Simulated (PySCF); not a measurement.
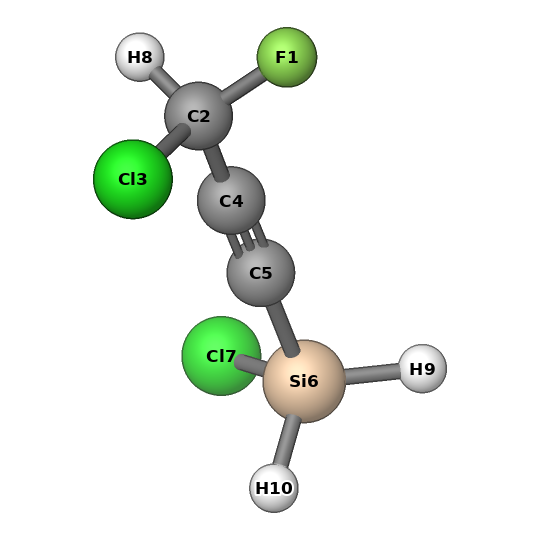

The computed structure is the end point of a GFN2-xTB optimisation. No frequency run is at hand to confirm it as a minimum. Method: B3LYP/pcJ-1 indirect spin-spin coupling, non-relativistic, gas phase (PySCF 2.14.0). Isotopes: 13C, 19F, 1H, 29Si.

Give the spin–spin coupling constants of these pairs, with the number of bonds between them: F1/C2, C5/Si6, Si6/H9, Si6/H10, F1/C4, F1/H8, C4/Si6, F1/C5, C2/Si6.

| pair | bonds apart | J (Hz) |
| --- | --- | --- |
| F1, C2 | 1 | −312.5 |
| C5, Si6 | 1 | −96.4 |
| Si6, H9 | 1 | −277.2 |
| Si6, H10 | 1 | −278.3 |
| F1, C4 | 2 | 24.3 |
| F1, H8 | 2 | 55.7 |
| C4, Si6 | 2 | −20.5 |
| F1, C5 | 3 | 4.1 |
| C2, Si6 | 3 | −1.5 |

Density functionals are unreliable for couplings to fluorine, so those rows may be far off.

The geometry is semi-empirical. Around Si such bond lengths and angles can be off by a tenth of an ångström or more and by several degrees, and values that hang on the shape move with them.

Timing: the B3LYP/pcJ-1 indirect spin-spin coupling run behind this (10 atoms in its input) took 81 s on one thread of Arm Neoverse N1, with a peak memory of 0.92 GiB. The host was shared with other jobs.
